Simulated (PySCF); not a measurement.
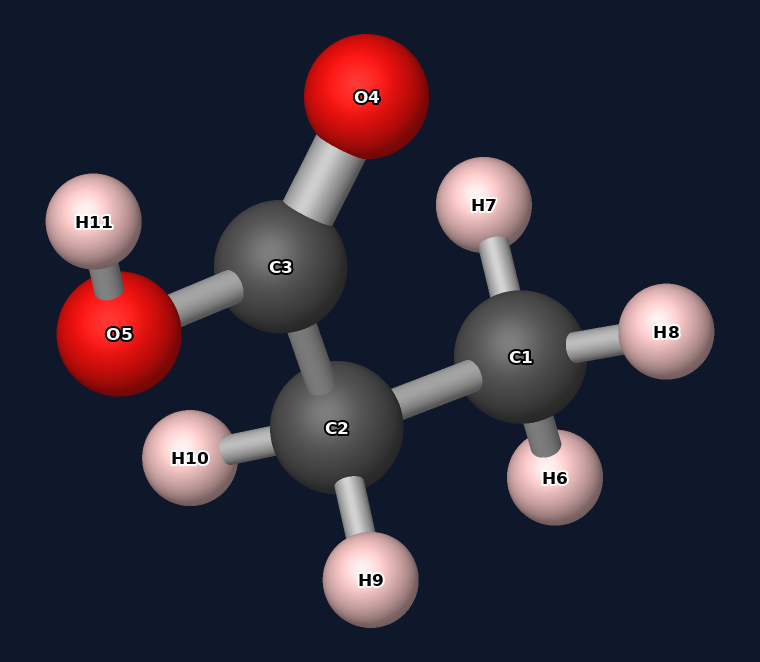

The thickness of each stick grows with its Mayer bond order. The geometry was computed by an optimisation with PBE0-D3(BJ)/def2-SVP. No frequency run is at hand to confirm it as a minimum. Method: PBE0/pcSseg-1 (PySCF 2.14.0).

Question: Which bond has the highest Mayer bond order?

Answer: C3–O4, 1.98, at a length of 1.203 Å.

List the Mayer bond orders of C1–C2, C1–H6, C1–H7, C1–H8, C2–C3, C2–H9, C3–O4, C3–O5, O5–H11 (one bond of each equivalent set). Atoms whose distances differ by more than 0.02 Å in this geometry are listed apart.

```
  bond  Mayer order  length (Å)
 C1–C2         1.06       1.515
 C1–H6         0.96       1.099
 C1–H7         0.96       1.099
 C1–H8         0.96       1.099
 C2–C3         0.95       1.504
 C2–H9         0.93       1.103
 C3–O4         1.98       1.203
 C3–O5         1.14       1.341
O5–H11         0.93       0.969
```

The PBE0/pcSseg-1 NMR shielding run behind this (11 atoms in its input) needed 8.6 s of wall time on one thread (processor not recorded).
